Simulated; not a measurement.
```sh
dft run in.yaml --threads 2 --pin off --events-out ev --progress --plain --max-ram 4352MiB
```

```yaml
crystal:
  periodic: [false, false, false]
  atoms:
    - {symbol: Si, position_ang: [-0.970558, 1.336491, -0.174551]}
    - {symbol: C, position_ang: [-0.425232, -0.283459, -0.310575]}
    - {symbol: C, position_ang: [0.906371, -0.676668, 0.107575]}
    - {symbol: O, position_ang: [1.348301, -1.801387, 0.036709]}
    - {symbol: H, position_ang: [-2.318947, 1.769336, -0.590846]}
    - {symbol: H, position_ang: [-0.106973, 2.401548, 0.374701]}
    - {symbol: H, position_ang: [-1.056385, -1.069970, -0.713780]}
    - {symbol: H, position_ang: [1.537496, 0.142664, 0.517804]}
basis:
  gaussian: {orbitals: def2-TZVPP}
hamiltonian: {xc: r2scan, dispersion: d4}
```

Work out the structure from the coordinates.

Formula C2H4OSi. This geometry has Cs symmetry. All atoms lie on one plane. Coordination: 1 Si trigonal planar; 2 C trigonal planar.

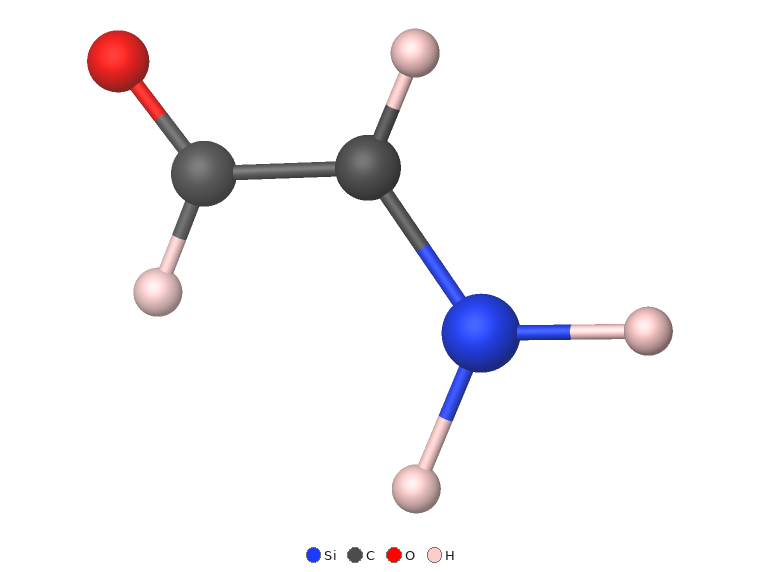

The r2SCAN-D4/def2-TZVPP run behind this (8 atoms in its input) needed 4.2 s on 2 threads of Arm Neoverse V2. The host was shared, so the time is rough. The program was a development build.
